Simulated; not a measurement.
# Li3PrSb2: what a guessed cell relaxes into, part 2 of 3

Aim: relax a trial structure of Li3PrSb2 and see where it ends.

DFT PBE, scalar-relativistic, plane waves, PAW; 4f electrons in the core of a trivalent norm-conserving potential. Earlier steps stand in the parts before.

## Step 3: Coarse relaxation

Contents of input.yaml:

```yaml
crystal:
  lattice:
    - [4.73526024, 0.0, 0.0]
    - [-2.36763012, 4.10085566, 0.0]
    - [0.0, 0.0, 6.48161343]
  atoms:
    - { symbol: Li, position: [0.33333333, 0.66666667, 0.7697409] }
    - { symbol: Li, position: [0.66666667, 0.33333333, 0.7697409] }
    - { symbol: Li, position: [0.0, 0.0, 0.9759269] }
    - { symbol: Pr, position: [0.0, 0.0, 0.3477045] }
    - { symbol: Sb, position: [0.33333333, 0.66666667, 0.41194306] }
    - { symbol: Sb, position: [0.66666667, 0.33333333, 0.41194306] }
basis:
  ecutwfc: 660
kpoints:
  mp_grid: { grid: [6, 6, 4] }
hamiltonian:
  xc: pbe
  pseudopotentials:
    kind: paw
    paw: { Pr: "pseudopotentials/pbe/nc/lanthanide_3plus/Pr.nc.paw" }
scf:
  occupations: { method: gaussian, width: 0.1 }
  lower_state_search: "off"
output:
  forces: true
  stress: true
  eigenvalues: true
relax:
  adjacent_minimum: "off"
  f_tol: 0.04
  max_steps: 70
  cell: { stress_tol: 0.4 }
```

Started as:

```bash
$ dft run input.yaml --threads 1 --pin off --max-ram 2560MiB --backend cpu --events-out ev --progress --plain --runs-dir out
```

Log:

```text
Warning: RAYON_NUM_THREADS=1 ignored (pool sized by the plan → 1); use --threads N
Pr: read from a norm-conserving record beside PAW files; such a site has no one-centre terms, and under a hybrid no exact exchange with its core (scaled_semilocal), whatever hamiltonian.pseudopotentials.frozen_core_exchange says
Engine: dft, aarch64-unknown-linux-gnu
Pseudopotentials: kind: paw
Pseudopotential: Li, paw, valence charge 3, recommended cutoff 420 eV (normal), Li.paw
Pseudopotential: Pr, nc, valence charge 11, recommended cutoff 653.07327 eV (normal), <dir>
Pseudopotential: Sb, paw, valence charge 15, recommended cutoff 420 eV (normal), Sb.paw
Functional definition: PBE
  parameter kappa = 0.804
  parameter beta = 0.06672455060314922
  exchange = pbe_x(kappa = kappa, mu = beta*pi^2/3)
  correlation = pbe_c(beta = beta)
Crystal: 6 atoms, lattice volume = 125.864 Å³
Basis set: ecut = 660 eV, 4827 PW (Γ), exchange–correlation on 80×80×120 points (8 copies of the dense FFT grid, shifted against one another)
Bands: 31, of which v1, the nominal top of the filled ones, is band 25 counted from 1 (24 counted from 0)
Symmetry: 12 space group operations
Space group: P6mm (ITA 183), of the structure as read, at distance tolerance 5.0e-5 Å
k-points: 21 of 144 (time reversal used)
Non-local potential: Li, projectors of the file, l = 0: 3, l = 1: 2, l = 2: 1
Non-local potential: Pr, projectors of the file, l = 0: 2, l = 1: 2, l = 2: 2, l = 3: 1
Non-local potential: Sb, projectors of the file, l = 0: 2, l = 1: 2, l = 2: 2, l = 3: 2
PAW form: soft (Blöchl's): semilocal exchange-correlation on the pseudo side does not see the compensation charge
PAW one-centre angular grid: Li, 110 points (default); XC on 64 Gauss nodes
PAW one-centre angular grid: Sb, 590 points (default); XC on 64 Gauss nodes
Initial density: superposition of atomic densities (chi_scale 0.1, normalization cell, long waves kept (reshape's long-wave potential 0.02 eV rms))
Initial wavefunctions: pseudopotential atomic-orbital guess
Functional: x = pbe(κ = 0.804, μ = 0.2195149727645171), c = pbe(β = 0.06672455060314922)
SCF iter   1: F=—  HF=-14581.537869 eV  |F-HF|=—  |Δ(HF+E_count)|=         —  Δρ=4.32e-2  dr2=5.66e0  ethr=3.10e-3  ⟨swp⟩=7.3  Hψ=3211  notcnv=0
preconditioner: auto → Kerker (q_TF=auto, 2.339 Å⁻¹)  [metal: Δε(μ)=0.040 eV  Ē_g=5.758 eV  σ=0.100 eV  W_gap=0.22  n_scr=22 (ndim 8)  ℏωp=13.2 eV  f_vac=0.000  D(μ)=3.41/eV (n_scr^D=22)]
SCF iter   2: F=—  HF=-14580.170478 eV  |F-HF|=—  |Δ(HF+E_count)|=    1.37e0  Δρ=2.13e-2  dr2=1.28e0  ethr=3.10e-3  ⟨swp⟩=3.4  Hψ=1321  notcnv=0  defer=25
SCF iter   3: F=—  HF=-14579.776608 eV  |F-HF|=—  |Δ(HF+E_count)|=   3.94e-1  Δρ=5.51e-3  dr2=1.12e-1  ethr=2.56e-3  ⟨swp⟩=3.0  Hψ=947  notcnv=0  defer=25
SCF iter   4: F=—  HF=-14579.752590 eV  |F-HF|=—  |Δ(HF+E_count)|=   2.40e-2  Δρ=1.67e-3  dr2=1.36e-2  ethr=2.25e-4  ⟨swp⟩=2.3  Hψ=1054  notcnv=0  defer=25
SCF iter   5: F=—  HF=-14579.750038 eV  |F-HF|=—  |Δ(HF+E_count)|=   2.55e-3  Δρ=4.05e-4  dr2=5.31e-4  ethr=2.72e-5  ⟨swp⟩=2.0  Hψ=747  notcnv=0  defer=25
SCF iter   6: F=—  HF=-14579.749972 eV  |F-HF|=—  |Δ(HF+E_count)|=   6.62e-5  Δρ=1.63e-4  dr2=6.36e-5  ethr=1.06e-6  ⟨swp⟩=2.7  Hψ=1044  notcnv=0  defer=25
SCF iter   7: F=—  HF=-14579.749997 eV  |F-HF|=—  |Δ(HF+E_count)|=   2.51e-5  Δρ=5.10e-5  dr2=5.07e-6  ethr=1.27e-7  ⟨swp⟩=2.9  Hψ=1099  notcnv=0  defer=25
SCF iter   8: F=—  HF=-14579.749998 eV  |F-HF|=—  |Δ(HF+E_count)|=   4.50e-7  Δρ=1.40e-5  dr2=3.93e-7  ethr=1.01e-8  ⟨swp⟩=2.0  Hψ=1018  notcnv=0  defer=25
SCF iter   9: F=-14579.749998 eV  HF=-14579.749998 eV  |F-HF|=1.82e-8  |Δ(HF+E_count)|=   3.97e-8  Δρ=4.56e-6  dr2=5.34e-8  ethr=2.00e-10  ⟨swp⟩=12.0  Hψ=3340  notcnv=0
SCF 1 converged in 9 iterations: F = -14579.749998 eV  dr2 = 5.34e-8
relax step   1: F+E_penalty+E_count = -14579.74999777 eV  Δ(F+E_penalty+E_count) = +0.000e0 eV  max|allowed force component| = 1.978e0 eV/Å  Δτ_max = 0.0000 Å  P = +31.646 GPa  Ω = 125.864 Å³  (9 SCF iters, dr2 threshold 1.00e-7 eV, accepted)
Crystal: 6 atoms, lattice volume = 140.222 Å³
Basis set: ecut = 660 eV, 5415 PW (Γ), exchange–correlation on 80×80×120 points (8 copies of the dense FFT grid, shifted against one another)
Initial density: handed on by an earlier stage of this run
Initial wavefunctions: those handed on with the density
iter 1 solved again at ethr=3.53e-4 eV; its pass at ethr=3.10e-3 eV (dr2=1.76e-1 eV) is discarded
SCF iter   1: F=—  HF=-14582.599375 eV  |F-HF|=—  |Δ(HF+E_count)|=         —  Δρ=6.53e-3  dr2=1.75e-1  ethr=3.53e-4  ⟨swp⟩=1.0  Hψ=4054  notcnv=0
preconditioner: auto → Kerker (q_TF=auto, 2.297 Å⁻¹)  [metal: Δε(μ)=0.069 eV  Ē_g=5.779 eV  σ=0.100 eV  W_gap=0.37  n_scr=22 (ndim 8)  ℏωp=12.5 eV  f_vac=0.000  D(μ)=2.78/eV (n_scr^D=20)]
SCF iter   2: F=—  HF=-14582.569626 eV  |F-HF|=—  |Δ(HF+E_count)|=   2.97e-2  Δρ=3.65e-3  dr2=5.49e-2  ethr=3.50e-4  ⟨swp⟩=1.1  Hψ=653  notcnv=0
SCF iter   3: F=—  HF=-14582.558207 eV  |F-HF|=—  |Δ(HF+E_count)|=   1.14e-2  Δρ=7.07e-4  dr2=2.97e-3  ethr=1.10e-4  ⟨swp⟩=2.0  Hψ=796  notcnv=0
SCF iter   4: F=—  HF=-14582.557975 eV  |F-HF|=—  |Δ(HF+E_count)|=   2.33e-4  Δρ=2.68e-4  dr2=3.57e-4  ethr=5.94e-6  ⟨swp⟩=2.0  Hψ=785  notcnv=0
SCF iter   5: F=—  HF=-14582.557933 eV  |F-HF|=—  |Δ(HF+E_count)|=   4.12e-5  Δρ=9.77e-5  dr2=3.50e-5  ethr=7.13e-7  ⟨swp⟩=2.3  Hψ=929  notcnv=0
SCF iter   6: F=—  HF=-14582.557930 eV  |F-HF|=—  |Δ(HF+E_count)|=   3.54e-6  Δρ=3.04e-5  dr2=3.45e-6  ethr=7.00e-8  ⟨swp⟩=2.0  Hψ=865  notcnv=0
SCF iter   7: F=-14582.557929 eV  HF=-14582.557929 eV  |F-HF|=5.03e-8  |Δ(HF+E_count)|=   3.27e-7  Δρ=8.58e-6  dr2=2.04e-7  ethr=1.20e-9  ⟨swp⟩=7.8  Hψ=3144  notcnv=0
SCF 2 converged in 7 iterations: F = -14582.557929 eV  dr2 = 2.04e-7
relax step   2: F+E_penalty+E_count = -14582.55792941 eV  Δ(F+E_penalty+E_count) = -2.808e0 eV  max|allowed force component| = 1.875e0 eV/Å  Δτ_max = 0.0736 Å  P = +17.571 GPa  Ω = 140.222 Å³  energy of the carried Pulay correction = -1.937e-4 eV  (7 SCF iters, dr2 threshold 6.00e-7 eV, accepted)
Crystal: 6 atoms, lattice volume = 154.391 Å³
Basis set: ecut = 660 eV, 5895 PW (Γ), exchange–correlation on 80×80×120 points (8 copies of the dense FFT grid, shifted against one another)
iter 1 solved again at ethr=4.94e-4 eV; its pass at ethr=3.10e-3 eV (dr2=2.47e-1 eV) is discarded
SCF iter   1: F=—  HF=-14584.441452 eV  |F-HF|=—  |Δ(HF+E_count)|=         —  Δρ=7.79e-3  dr2=2.46e-1  ethr=4.94e-4  ⟨swp⟩=1.0  Hψ=4082  notcnv=0
preconditioner: auto → Kerker (q_TF=auto, 2.261 Å⁻¹)  [metal: Δε(μ)=0.071 eV  Ē_g=5.521 eV  σ=0.100 eV  W_gap=0.36  n_scr=22 (ndim 8)  ℏωp=12.0 eV  f_vac=0.000  D(μ)=2.70/eV (n_scr^D=20)]
SCF iter   2: F=—  HF=-14584.403704 eV  |F-HF|=—  |Δ(HF+E_count)|=   3.77e-2  Δρ=4.52e-3  dr2=8.07e-2  ethr=4.93e-4  ⟨swp⟩=1.2  Hψ=655  notcnv=0
SCF iter   3: F=—  HF=-14584.389447 eV  |F-HF|=—  |Δ(HF+E_count)|=   1.43e-2  Δρ=7.80e-4  dr2=1.62e-3  ethr=1.61e-4  ⟨swp⟩=2.0  Hψ=968  notcnv=0
SCF iter   4: F=—  HF=-14584.389535 eV  |F-HF|=—  |Δ(HF+E_count)|=   8.73e-5  Δρ=2.26e-4  dr2=1.60e-4  ethr=3.25e-6  ⟨swp⟩=2.0  Hψ=820  notcnv=0
SCF iter   5: F=—  HF=-14584.389558 eV  |F-HF|=—  |Δ(HF+E_count)|=   2.32e-5  Δρ=7.57e-5  dr2=1.96e-5  ethr=3.19e-7  ⟨swp⟩=2.2  Hψ=1011  notcnv=0
SCF iter   6: F=—  HF=-14584.389557 eV  |F-HF|=—  |Δ(HF+E_count)|=   1.28e-6  Δρ=2.56e-5  dr2=3.06e-6  ethr=3.91e-8  ⟨swp⟩=2.1  Hψ=902  notcnv=0
SCF iter   7: F=-14584.389556 eV  HF=-14584.389556 eV  |F-HF|=2.46e-8  |Δ(HF+E_count)|=   6.98e-7  Δρ=7.79e-6  dr2=1.39e-7  ethr=1.20e-9  ⟨swp⟩=7.7  Hψ=3149  notcnv=0
SCF 3 converged in 7 iterations: F = -14584.389556 eV  dr2 = 1.39e-7
relax step   3: F+E_penalty+E_count = -14584.38955580 eV  Δ(F+E_penalty+E_count) = -1.832e0 eV  max|allowed force component| = 1.046e0 eV/Å  Δτ_max = 0.1950 Å  P = +9.141 GPa  Ω = 154.391 Å³  energy of the carried Pulay correction = -3.655e-4 eV  (7 SCF iters, dr2 threshold 6.00e-7 eV, accepted)
[... from here on, the SCF cycles and remarks between the steps are left out ...]
relax step   4: F+E_penalty+E_count = -14585.47952751 eV  Δ(F+E_penalty+E_count) = -1.090e0 eV  max|allowed force component| = 3.825e-1 eV/Å  Δτ_max = 0.1593 Å  P = +3.472 GPa  Ω = 166.546 Å³  energy of the carried Pulay correction = -4.997e-4 eV  (7 SCF iters, dr2 threshold 6.00e-7 eV, accepted)
relax step   5: F+E_penalty+E_count = -14586.01378748 eV  Δ(F+E_penalty+E_count) = -5.343e-1 eV  max|allowed force component| = 3.675e-1 eV/Å  Δτ_max = 0.1906 Å  P = +0.140 GPa  Ω = 171.860 Å³  energy of the carried Pulay correction = -5.551e-4 eV  (7 SCF iters, dr2 threshold 6.00e-7 eV, accepted)
relax step   6: F+E_penalty+E_count = -14586.22291458 eV  Δ(F+E_penalty+E_count) = -2.091e-1 eV  max|allowed force component| = 5.984e-1 eV/Å  Δτ_max = 0.1865 Å  P = -1.352 GPa  Ω = 170.085 Å³  energy of the carried Pulay correction = -5.368e-4 eV  (7 SCF iters, dr2 threshold 6.00e-7 eV, accepted)
relax step   7: F+E_penalty+E_count = -14586.38768316 eV  Δ(F+E_penalty+E_count) = -1.648e-1 eV  max|allowed force component| = 4.159e-1 eV/Å  Δτ_max = 0.2000 Å  P = -0.585 GPa  Ω = 163.297 Å³  energy of the carried Pulay correction = -4.649e-4 eV  (7 SCF iters, dr2 threshold 6.00e-7 eV, accepted)
relax step   8: F+E_penalty+E_count = -14586.49992867 eV  Δ(F+E_penalty+E_count) = -1.122e-1 eV  max|allowed force component| = 1.673e-1 eV/Å  Δτ_max = 0.1949 Å  P = -0.059 GPa  Ω = 159.141 Å³  energy of the carried Pulay correction = -4.193e-4 eV  (7 SCF iters, dr2 threshold 6.00e-7 eV, accepted)
relax step   9: F+E_penalty+E_count = -14586.60283669 eV  Δ(F+E_penalty+E_count) = -1.029e-1 eV  max|allowed force component| = 7.503e-2 eV/Å  Δτ_max = 0.1954 Å  P = +0.115 GPa  Ω = 156.672 Å³  energy of the carried Pulay correction = -3.915e-4 eV  (7 SCF iters, dr2 threshold 6.00e-7 eV, accepted)
relax step  10: F+E_penalty+E_count = -14586.65507950 eV  Δ(F+E_penalty+E_count) = -5.224e-2 eV  max|allowed force component| = 1.602e-1 eV/Å  Δτ_max = 0.0605 Å  P = -0.202 GPa  Ω = 158.195 Å³  energy of the carried Pulay correction = -4.087e-4 eV  (6 SCF iters, dr2 threshold 6.00e-7 eV, accepted)
relax step  11: F+E_penalty+E_count = -14586.64900410 eV  Δ(F+E_penalty+E_count) = +6.075e-3 eV  max|allowed force component| = 5.949e-1 eV/Å  Δτ_max = 0.1933 Å  P = +0.080 GPa  Ω = 154.181 Å³  energy of the carried Pulay correction = -3.630e-4 eV  (7 SCF iters, dr2 threshold 6.00e-7 eV, rejected (line search))
relax step  12: F+E_penalty+E_count = -14586.70894970 eV  Δ(F+E_penalty+E_count) = -5.387e-2 eV  max|allowed force component| = 9.845e-2 eV/Å  Δτ_max = 0.0685 Å  P = +0.073 GPa  Ω = 156.923 Å³  energy of the carried Pulay correction = -3.944e-4 eV  (9 SCF iters, accepted)
relax step  13: F+E_penalty+E_count = -14586.73829511 eV  Δ(F+E_penalty+E_count) = -2.935e-2 eV  max|allowed force component| = 1.043e-1 eV/Å  Δτ_max = 0.0815 Å  P = +0.188 GPa  Ω = 156.483 Å³  energy of the carried Pulay correction = -3.894e-4 eV  (6 SCF iters, dr2 threshold 6.00e-7 eV, accepted)
relax step  14: F+E_penalty+E_count = -14586.74501064 eV  Δ(F+E_penalty+E_count) = -6.716e-3 eV  max|allowed force component| = 1.052e-1 eV/Å  Δτ_max = 0.0537 Å  P = -0.172 GPa  Ω = 160.398 Å³  energy of the carried Pulay correction = -4.332e-4 eV  (7 SCF iters, dr2 threshold 6.00e-7 eV, accepted)
relax step  15: F+E_penalty+E_count = -14586.74849140 eV  Δ(F+E_penalty+E_count) = -3.481e-3 eV  max|allowed force component| = 2.299e-2 eV/Å  Δτ_max = 0.0217 Å  P = +0.035 GPa  Ω = 158.564 Å³  energy of the carried Pulay correction = -4.128e-4 eV  (6 SCF iters, dr2 threshold 6.00e-7 eV, accepted)
Basis set: ecut = 660 eV, 6053 PW (Γ), exchange–correlation on 90×90×120 points (8 copies of the dense FFT grid, shifted against one another)
Initial wavefunctions: pseudopotential atomic-orbital guess (no wavefunctions were taken with the density)
iter 1 solved again at ethr=4.61e-7 eV; its pass at ethr=3.10e-3 eV (dr2=2.30e-4 eV) is discarded
SCF iter   1: F=—  HF=-14586.750373 eV  |F-HF|=—  |Δ(HF+E_count)|=         —  Δρ=1.32e-4  dr2=1.71e-6  ethr=4.61e-7  ⟨swp⟩=3.1  Hψ=4552  notcnv=0
preconditioner: auto → Kerker (q_TF=auto, 2.251 Å⁻¹)  [metal: Δε(μ)=0.090 eV  Ē_g=5.549 eV  σ=0.100 eV  W_gap=0.43  n_scr=22 (ndim 8)  ℏωp=11.8 eV  f_vac=0.000  D(μ)=3.38/eV (n_scr^D=22)]
SCF iter   2: F=—  HF=-14586.750435 eV  |F-HF|=—  |Δ(HF+E_count)|=   6.24e-5  Δρ=6.86e-5  dr2=4.81e-7  ethr=3.41e-9  ⟨swp⟩=2.0  Hψ=1179  notcnv=0
SCF iter   3: F=—  HF=-14586.750471 eV  |F-HF|=—  |Δ(HF+E_count)|=   3.53e-5  Δρ=3.30e-6  dr2=1.21e-8  ethr=9.62e-10  ⟨swp⟩=2.0  Hψ=1182  notcnv=0
SCF iter   4: F=—  HF=-14586.750470 eV  |F-HF|=—  |Δ(HF+E_count)|=   7.80e-9  Δρ=1.62e-6  dr2=4.31e-9  ethr=7.68e-12  ⟨swp⟩=7.0  Hψ=2869  notcnv=0
SCF iter   5: F=-14586.750470 eV  HF=-14586.750470 eV  |F-HF|=2.98e-10  |Δ(HF+E_count)|=   5.94e-9  Δρ=6.03e-7  dr2=7.18e-10  ethr=7.68e-12  ⟨swp⟩=4.1  Hψ=2262  notcnv=0
SCF 16 converged in 5 iterations: F = -14586.750470 eV  dr2 = 7.18e-10
relax step  16: F+E_penalty+E_count = -14586.75047050 eV  Δ(F+E_penalty+E_count) = -1.979e-3 eV  max|allowed force component| = 2.308e-2 eV/Å  Δτ_max = 0.0000 Å  P = +0.064 GPa  Ω = 158.564 Å³  stress off target by 1.15e-1 GPa  SCF on the basis re-selected at this cell (its energy is not comparable with the rows above)  (5 SCF iters)
basis re-selected at this cell: Δ(F+E_penalty+E_count) = -1.979e-3 eV, ΔP = +0.028 GPa vs the last step (what re-selecting the basis moved, of the pressure what is left beyond the Pulay correction that the steps carried, after the strain that the cell walked since its last selection, with what the two solves' SCF thresholds leave and, on support functions, any second-order correction that the steps lacked; it is no measure of the basis error at this ecutwfc). The dense FFT grid was sized anew with the basis: this SCF ran on 45×45×60 points, the steps before it on 40×40×60, so part of this shift can come from that change (see relax.cell in the input reference). This SCF's stress stands 1.15e-1 GPa from its target on what of the cell is left free (relax.cell.stress_tol is 4.00e-1 GPa) and its largest allowed force component is 2.31e-2 eV/Å (relax.f_tol is 4.00e-2 eV/Å): within both
SCF converged after 5 iterations
Free energy (F): -14586.750470 eV
Harris-Foulkes:  -14586.750470 eV  (|F-HF|=2.98e-10)
Internal energy: -14586.733557 eV  (E = F + TS)
E sigma→0 (E₀):  -14586.742014 eV
Entropy (-TS):   -0.016913 eV (-2.819 meV/atom)
Fermi energy:    6.711472 eV
--- Per-component energies (eV) ---
  E_band       = -773.695029
  E_kinetic    = 710.433829
  E_local      = -5418.977366  (includes V_loc(G=0)·N_el)
  E_nonlocal   = 687.734909
  E_hartree    = 2340.847853
  E_xc         = -540.462397
  E_vxc        = -405.943465  (∫ρ·V_xc dr)
  E_paw        = -9214.783293  (= ΣΔE_a)
  E_vpaw       = -1028.637705  (= ΣTr[D̂ρ^β])
  E_aug_tail   = -0.000153  (compensation charges beyond the density's cutoff)
  E_ewald      = -3151.526940
  E_smearing   = -0.016913  (= −TS)
  E_closure    = -0.000000  (closes the sum)
  Σ components = -14586.750470   (vs F -14586.750470, Δ=0.00e0)
--- Forces (eV/Å), atoms counted from 1 ---
  atom   1  Li    -0.00000000    -0.00000000    -0.02010462
  atom   2  Li     0.00000000     0.00000000    -0.02010462
  atom   3  Li     0.00000000     0.00000000     0.00082403
  atom   4  Pr    -0.00000000    -0.00000000    -0.00675734
  atom   5  Sb     0.00000000     0.00000000     0.02308049
  atom   6  Sb    -0.00000000    -0.00000000     0.02308049
  max |Σ_I F_I| component: 1.84e-5 eV/Å
--- Stress (GPa, compression-positive) ---
        0.038470      -0.000000      -0.000000
        0.000000       0.038470       0.000000
        0.000000       0.000000       0.114701
  P = ⅓ Tr σ = 0.0639 GPa (0.639 kbar)
--- Band table (eV; the first three rows and the last of 21) ---
  k-point 0: bands = ["-40.0560", "-39.9919", "-39.9802", "-30.2958", "-22.3167", "-22.3167", "-22.2389", "-22.2389", "-22.2124", "-22.2111", "-22.2111", "-22.1588", "-22.1588", "-22.1097", "-12.2108", "-12.2108", "-12.1973", "-4.5695", "0.4341", "2.7106", "3.1707", "3.1707", "4.7838", "5.8635", "5.8635", "7.3333", "7.8085", "8.3921", "8.3921", "8.6825", "8.6825"]
  k-point 1: bands = ["-40.0560", "-39.9919", "-39.9802", "-30.2958", "-22.3167", "-22.3167", "-22.2389", "-22.2389", "-22.2125", "-22.2111", "-22.2111", "-22.1588", "-22.1588", "-22.1097", "-12.2108", "-12.2108", "-12.1973", "-4.5651", "0.4320", "2.5217", "3.1860", "3.1860", "5.2935", "5.7861", "5.7861", "7.3598", "7.6752", "8.0299", "8.0299", "9.0980", "9.0980"]
  k-point 2: bands = ["-40.0560", "-39.9919", "-39.9802", "-30.2958", "-22.3167", "-22.3167", "-22.2389", "-22.2389", "-22.2125", "-22.2111", "-22.2111", "-22.1588", "-22.1588", "-22.1097", "-12.2108", "-12.2108", "-12.1972", "-4.5607", "0.4300", "2.3724", "3.2017", "3.2017", "5.7168", "5.7168", "5.9506", "7.3426", "7.3867", "7.7844", "7.7844", "8.9268", "9.8710"]
  k-point 20: bands = ["-40.0559", "-39.9862", "-39.9862", "-30.2948", "-22.3746", "-22.2990", "-22.2990", "-22.2169", "-22.1854", "-22.1854", "-22.1784", "-22.1521", "-22.1388", "-22.1388", "-12.2475", "-12.2475", "-12.1806", "-2.8987", "-2.8987", "1.8782", "4.1814", "4.1814", "5.9523", "6.0680", "6.0680", "7.5486", "7.5937", "7.5937", "8.8510", "8.8510", "10.1147"]
--- Relaxed structure (15 steps of the walk, 14 accepted, 1 SCFs on fresh bases) ---
  F+E_penalty+E_count = -14586.75047050 eV   max|allowed force component| = 2.308e-2 eV/Å   (the final SCF, on the basis selected at the relaxed cell)
  cell:  # Å, volume = 158.5635 Å³
    - [5.159754214382396, 4.124818483458713e-33, -1.1525228115546405e-33]
    - [-2.579877107191198, 4.468478226938973, 2.992748012586776e-33]
    - [1.826660694010391e-33, 8.303003154592688e-34, 6.877246639780075]
  atoms:
    - { symbol: Li, position: [0.33333333333333337, 0.6666666666666667, 0.8342708378787962] }
    - { symbol: Li, position: [0.6666666666666667, 0.33333333333333337, 0.8342708378787962] }
    - { symbol: Li, position: [-3.6312712446721787e-34, -5.002981185077143e-34, 1.0234701536287025] }
    - { symbol: Pr, position: [-2.535442249766102e-34, -2.811323195264991e-34, 0.4942322541467379] }
    - { symbol: Sb, position: [0.33333333333333337, 0.6666666666666667, 0.2503776182334842] }
    - { symbol: Sb, position: [0.6666666666666667, 0.33333333333333337, 0.2503776182334842] }
```

It took 3.4 min on 1 thread of Arm Neoverse V2, shared host; peak memory 0.5 GiB.

Step by step:

```csv
step,E - E(step 1) (eV/cell),largest force component (eV/Å),pressure (GPa),volume (Å³)
1,0.0000,1.9775,31.65,125.86
2,-2.8079,1.8751,17.57,140.22
3,-4.6396,1.0460,9.14,154.39
4,-5.7295,0.3825,3.47,166.55
5,-6.2638,0.3675,0.14,171.86
6,-6.4729,0.5984,-1.35,170.08
7,-6.6377,0.4159,-0.58,163.30
8,-6.7499,0.1673,-0.06,159.14
9,-6.8528,0.0750,0.12,156.67
10,-6.9051,0.1602,-0.20,158.19
11,-6.8990,0.5949,0.08,154.18
12,-6.9590,0.0984,0.07,156.92
13,-6.9883,0.1043,0.19,156.48
14,-6.9950,0.1052,-0.17,160.40
15,-6.9985,0.0230,0.04,158.56
16,-7.0005,0.0231,0.06,158.56
```

Step 1 is the start. Step 16 repeats the geometry before it on a plane-wave basis chosen anew for that cell, so its energy need not be comparable with the rows above. Step 11 was tried and not accepted.

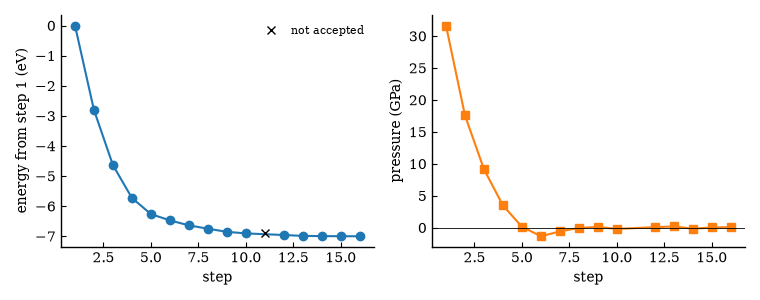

Energy and pressure along the relaxation.

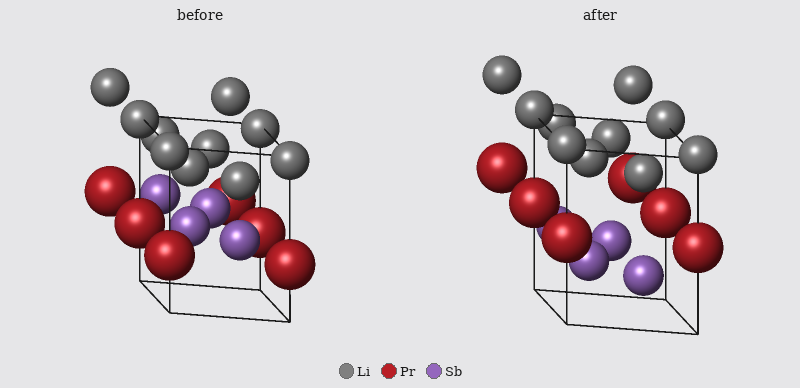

The structure before (left) and after (right) the relaxation, drawn at the same scale.

|  | before | after | change |
| --- | --- | --- | --- |
| a (Å) | 4.735 | 5.160 | +9.0 % |
| b (Å) | 4.735 | 5.160 | +9.0 % |
| c (Å) | 6.482 | 6.877 | +6.1 % |
| volume (Å³/atom) | 20.98 | 26.43 | +26.0 % |
| shortest distance (Å) | 2.319 | 2.862 | +23.4 % |
| space group (0.01 Å) | P6mm | P6mm | same |

The run keeps the 12 symmetry operations of the start, so it could not have lowered the symmetry.

[end of part 2 of 3]
